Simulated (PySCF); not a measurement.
C4H4Cl3NZr (SMILES [Cl][Zr+]1234([Cl])([Cl])<-[cH]5[cH]->1[cH]->2[n-]->3[cH]->45)

Input

```
{"job": {"kind": "uv", "xc": "B3LYP", "basis": "def2-SVPD", "ip": true, "nstates": 10}, "charge": 0, "multiplicity": 1}
Zr    -0.111653    -0.311397    -1.281589
N     -0.746501    -1.066441     0.878174
C     -1.211105     0.214084     0.839274
C     -0.148295     1.141296     0.862237
C      1.032144     0.370944     0.938921
C      0.612008    -0.975177     0.954534
H     -2.280214     0.421021     0.772143
H     -0.224453     2.226009     0.805566
H      2.058271     0.734549     0.952879
H      1.233186    -1.871762     0.993498
Cl     2.088215    -0.320159    -2.106058
Cl    -1.137549     1.539497    -2.298391
Cl    -1.133423    -2.154573    -2.288987
```

Launched as:

```sh
OMP_NUM_THREADS=1 python probes_run.py task.json out
```

Geometry: PBE0-D3(BJ)/def2-SVP; core potentials replace the inner electrons of Zr.

Theory: PySCF, B3LYP/def2-SVPD, SCF density, gas phase, scalar-relativistic core potentials on the heavy atoms.

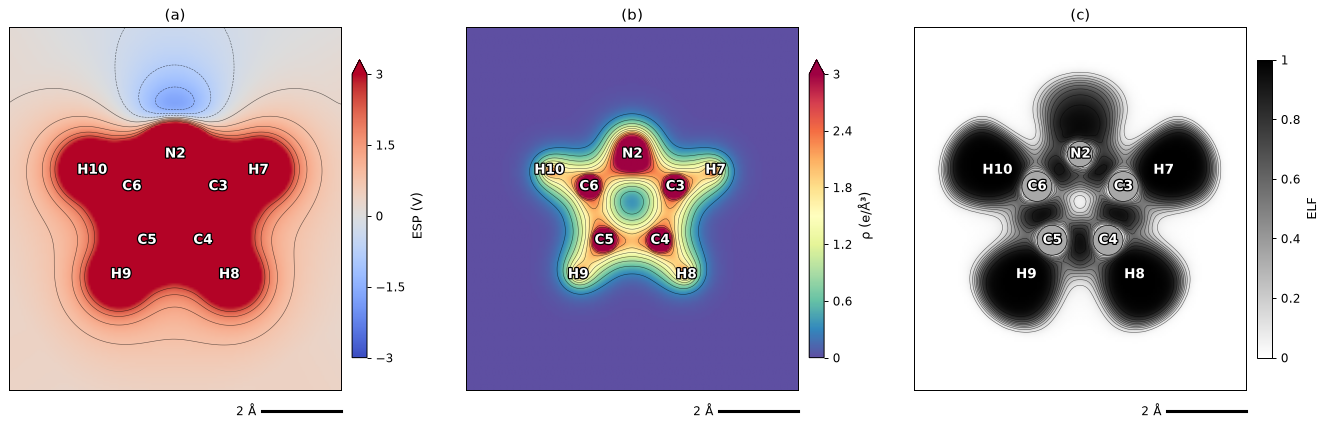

Figure 1. (a) molecular electrostatic potential; (b) electron density; (c) ELF on the plane of atoms C4, C3 and H7. Grey discs cover the atomic cores in the ELF map.

**Describe what can be read from this map.**

- Atoms in the plane: N, C and H.
- C–N (1.36 Å): ρ at the midpoint is about 2.3 e/Å³; the ELF peaks at about 0.90 between the atoms; localised, covalent bonding.
- C–C (1.41 Å): the density is about 2 e/Å³ at the midpoint; the ELF peaks at about 0.95 between the atoms, as expected for a covalent bond.
- C–H (1.09 Å): the density is about 2 e/Å³ at the midpoint; the ELF climbs to about 1 towards the hydrogen, as it does in any bond to H; an ordinary covalent bond to hydrogen.
- In this plane, outside the dense part of the molecule, the potential is most negative (−1.7 V) near N2.

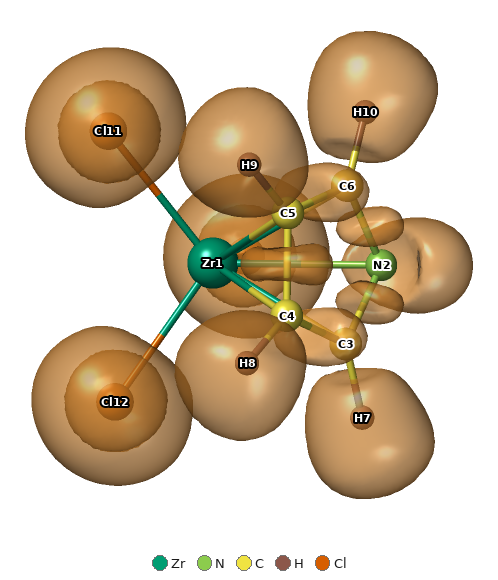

Figure 2. Isosurface of the ELF at 0.8 (orange), seen at an oblique angle. Only the valence region is drawn (cores and ρ < 0.01 e/Å³ removed).

**Describe the localisation domains.**

At this value the surface marks out three regions between bonded C–C atoms (shared pairs), two regions between bonded C–N atoms (shared pairs), four regions around hydrogen nuclei, one lobe on N, pointing away from the bonds (lone pairs) and three regions wrapped around Cl (the valence shell of each).

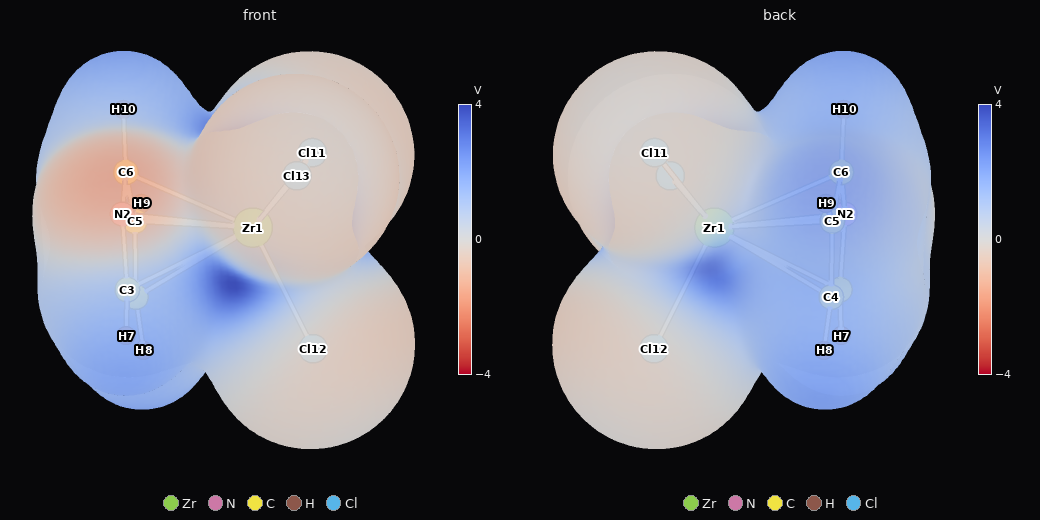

Figure 3. The electrostatic potential painted on the density surface at 0.004 e/bohr³, seen from the front and from behind; red is negative and blue positive.

**Which sites attract a positive test charge, and which a negative one?**

A positive charge is drawn to the negative regions and a negative charge to the positive ones. The most negative region (about −1.4 V, or −32 kcal/mol for a unit charge) lies over N2, the most positive (about +3.6 V, or +83 kcal/mol for a unit charge) over Zr1. N2 is a likely acceptor of a hydrogen bond.

**What dipole moment does the calculation give?**

Its dipole moment is 4.16 D.

Timing: the TDDFT B3LYP/def2-SVPD run behind this (13 atoms in its input) took 17 min of wall time on one thread of Intel Xeon at 2.5 GHz, with a peak memory of 1.3 GiB. The host was shared with other jobs, which can slow a run.
